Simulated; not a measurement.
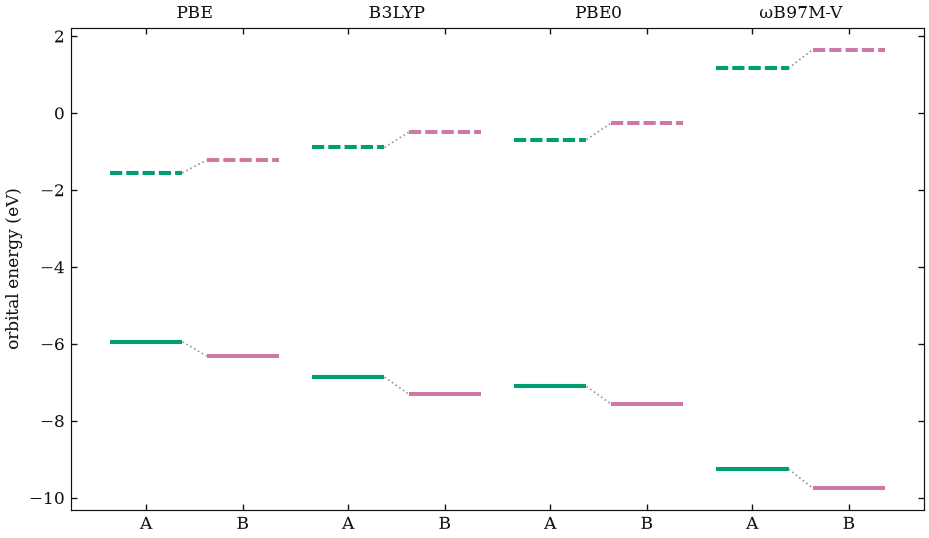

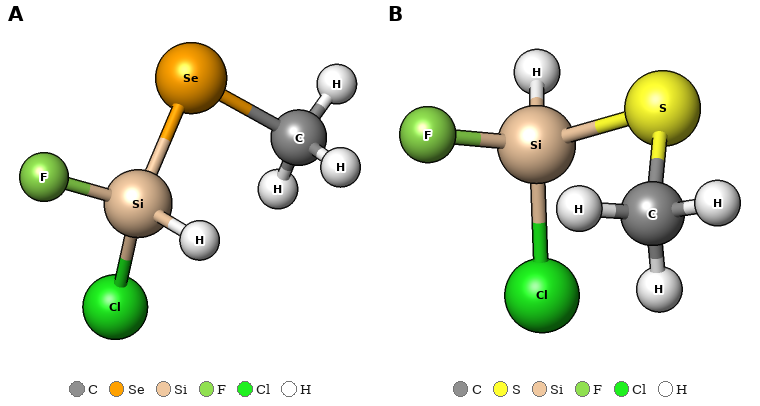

One change: A, CH₄ClFSeSi (SMILES C[Se][Si@@H](F)Cl), becomes B, CH₄ClFSSi (SMILES CS[Si@H](F)Cl). CH₃Se (bound through Se) on Si is replaced by CH₃S (bound through S). HOMO (solid) and LUMO (dashed) computed in def2-TZVPP at PBE0-D4/def2-TZVP geometries, both minima by their frequencies, gas phase. Empty levels above zero depend strongly on the basis.

### What does the change do to HOMO and LUMO?

PBE: the HOMO falls by 0.37 eV, the LUMO rises by 0.34 eV, and the separation goes from 4.39 to 5.10 eV. B3LYP: the HOMO falls by 0.44 eV, the LUMO rises by 0.40 eV, and the separation goes from 5.97 to 6.81 eV. PBE0: the HOMO falls by 0.45 eV, the LUMO rises by 0.42 eV, and the separation goes from 6.42 to 7.29 eV. ωB97M-V: the HOMO falls by 0.49 eV, the LUMO rises by 0.49 eV, and the separation goes from 10.42 to 11.40 eV.

### Do the functionals agree on the effect?

They agree on the direction for both levels; the HOMO shift lies between −0.49 and −0.37 eV and the LUMO shift between 0.34 and 0.49 eV, while the separations themselves differ by up to 6.3 eV between functionals.

Caveats: one conformer of each flexible molecule.
